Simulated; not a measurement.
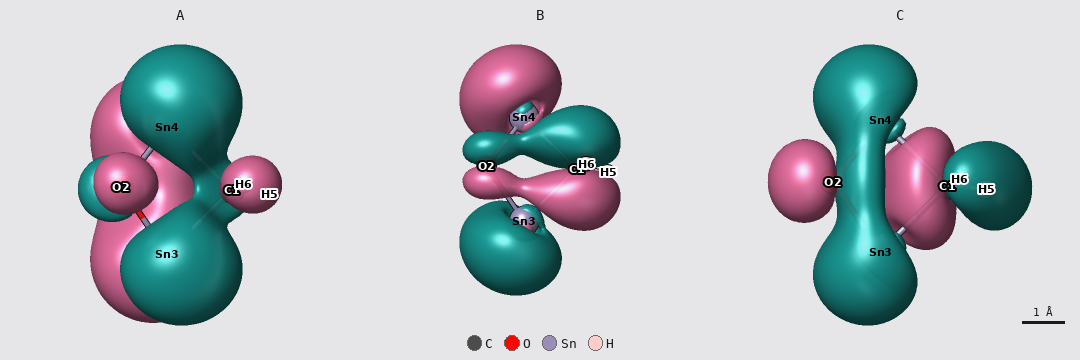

Figure. CH$_{2}$OSn$_{2}$. Three frontier orbitals at ±0.06 Å⁻³ᐟ² (teal and pink are the two phases), in no order.

Geometry: PBE-D3(BJ)/def2-SVP; core potentials replace the inner electrons of Sn.

These are results of isolated molecule in a Gaussian basis; Kohn-Sham density functional theory, functional PBE0, not measurements.

```json
{"atom": "C", "x (Å)": "-0.6681", "y (Å)": "1.6600", "z (Å)": "-1.4299"}
{"atom": "O", "x (Å)": "-1.0161", "y (Å)": "-0.9145", "z (Å)": "-0.3961"}
{"atom": "Sn", "x (Å)": "0.7016", "y (Å)": "-0.1034", "z (Å)": "-1.1993"}
{"atom": "Sn", "x (Å)": "-2.4357", "y (Å)": "0.2831", "z (Å)": "-1.2930"}
{"atom": "H", "x (Å)": "-0.5456", "y (Å)": "2.4740", "z (Å)": "-2.1730"}
{"atom": "H", "x (Å)": "-0.6455", "y (Å)": "2.0928", "z (Å)": "-0.4003"}
```

Order the three orbitals by energy and name them.

C is the HOMO−1 (−7.18 eV). Its weight (Hirshfeld) is mainly on C1 (about 30 %), O2 (about 25 %), Sn3 (about 15 %) and Sn4 (about 15 %). B is the HOMO (−5.65 eV). Its weight (Hirshfeld) is mainly on Sn4 (about 30 %), Sn3 (about 30 %), C1 (about 30 %) and O2 (about 5 %). A is the LUMO (−2.23 eV). By Hirshfeld shares it lies mainly on Sn4 (about 40 %), Sn3 (about 40 %) and O2 (about 10 %).

What is the HOMO–LUMO gap?

3.42 eV between the orbital energies.

Timing: the run behind this (6 atoms in its input) needed 30 s of wall time on one thread of Intel Xeon at 2.5 GHz (Skylake/Cascade Lake). The command was `dft run input.yaml --threads 1 --pin off --max-ram 2610MiB --events-out events.jsonl --progress --plain --runs-dir runs`. The host was shared, and the program was a development build.
